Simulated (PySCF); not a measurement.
**C7H5O2 (SMILES O=C(O)c1c[c]ccc1) (doublet): density, localisation and related maps**

```yaml
atoms:
  - { symbol: O, position_ang: [2.4576, -1.2797, -0.1359] }
  - { symbol: C, position_ang: [1.9207, -0.2358, 0.1408] }
  - { symbol: O, position_ang: [2.6147, 0.8308, 0.5657] }
  - { symbol: C, position_ang: [0.4641, 0.0031, 0.0518] }
  - { symbol: C, position_ang: [-0.0929, 1.2467, 0.3870] }
  - { symbol: C, position_ang: [-1.4425, 1.3686, 0.2730] }
  - { symbol: C, position_ang: [-2.2917, 0.3833, -0.1392] }
  - { symbol: C, position_ang: [-1.7306, -0.8511, -0.4711] }
  - { symbol: C, position_ang: [-0.3657, -1.0318, -0.3742] }
  - { symbol: H, position_ang: [3.5589, 0.6128, 0.6026] }
  - { symbol: H, position_ang: [0.5462, 2.0504, 0.7162] }
  - { symbol: H, position_ang: [-3.3576, 0.5377, -0.2100] }
  - { symbol: H, position_ang: [-2.3694, -1.6565, -0.8023] }
  - { symbol: H, position_ang: [0.0874, -1.9790, -0.6265] }
```

Geometry: GFN2-xTB.

These are results of UKS B3LYP, pcH-1 on C H O, non-relativistic, mean-field spin-orbit, GIAO in PySCF, not measurements.

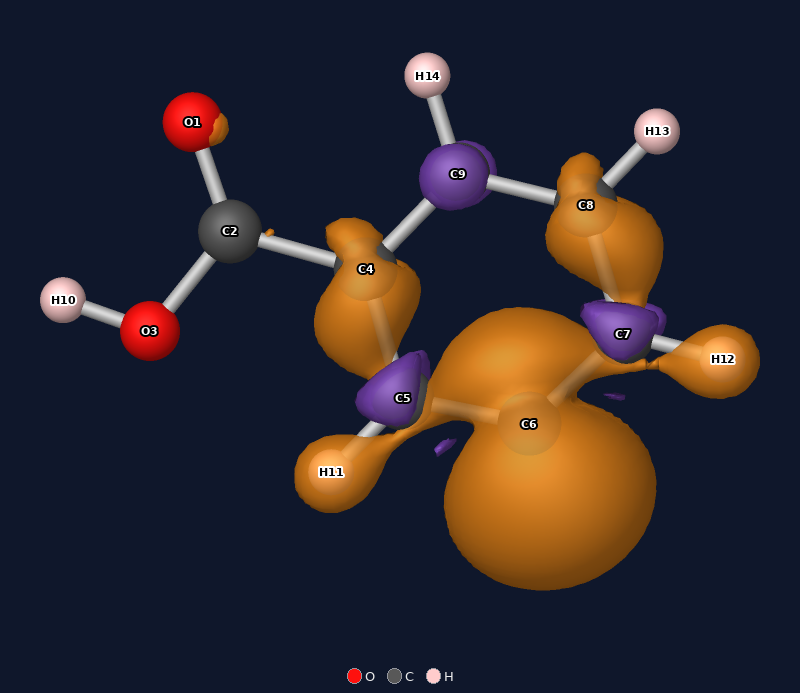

Figure 1. Isosurfaces of the spin density (α minus β) at +0.015 (orange) and −0.015 e/Å³ (purple), seen across its widest extent.

Where is the unpaired spin?

The unpaired spin (1 electron) lies mostly on C6 (about 0.8), in electrons by Hirshfeld's partition.

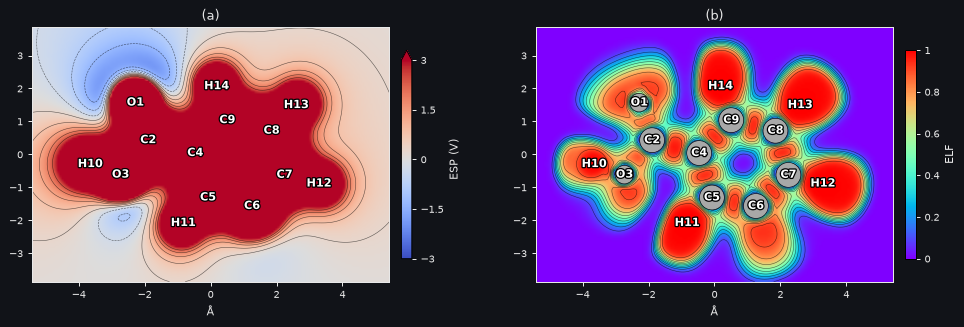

Figure 2. (a) electrostatic potential; (b) ELF on the molecular plane. Grey discs cover the atomic cores in the ELF map.

Describe what can be read from this map.

- The plane passes through O, C and H nuclei.
- C–O (1.21 Å): the ELF peaks at about 0.85 between the atoms; a short, multiple covalent bond.
- C–C (1.36 Å): the ELF peaks at about 0.95 between the atoms: localised, covalent bonding.
- O–H (0.97 Å): the ELF climbs to about 1 towards the hydrogen, as it does in any bond to H: an ordinary covalent bond to hydrogen.
- C–O (1.34 Å): the ELF peaks at about 0.90 between the atoms: a shared but strongly polarised pair.
- C–C (1.40 Å): the ELF peaks at about 0.95 between the atoms; a covalent bond.
- The ELF also peaks beside C6, O3 and O1, away from the bonds: non-bonding electrons, paired or unpaired.
- In this plane, outside the dense part of the molecule, the potential is most negative (−1.9 V) near O1.

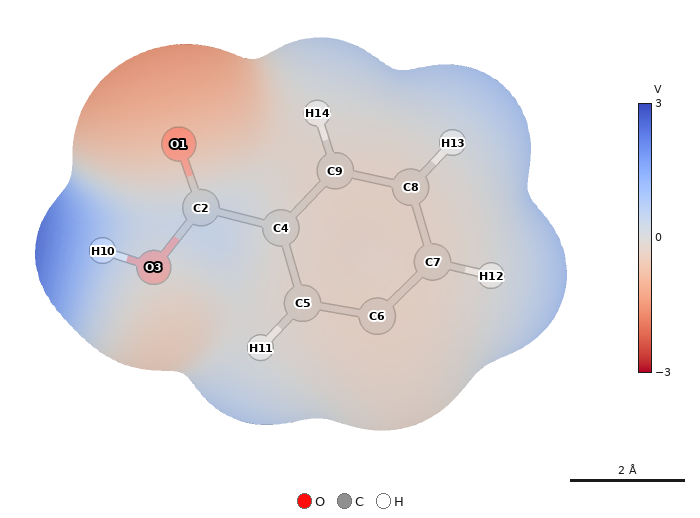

Figure 3. The molecular electrostatic potential painted on the density surface at 0.001 e/bohr³, seen at a tilt; the colour scale runs from red (negative) to blue (positive).

Which sites attract a positive test charge, and which a negative one?

A positive charge is drawn to the negative regions and a negative charge to the positive ones. The most negative region (about −1.4 V) lies over O1, the most positive (about +2.2 V) over H10. O1 is a likely acceptor of a hydrogen bond.

The PySCF run behind this (14 atoms in its input) took 58 s (wall time) on one thread of Arm Neoverse V2, with a peak memory of 1 GiB. The host was shared with other jobs.
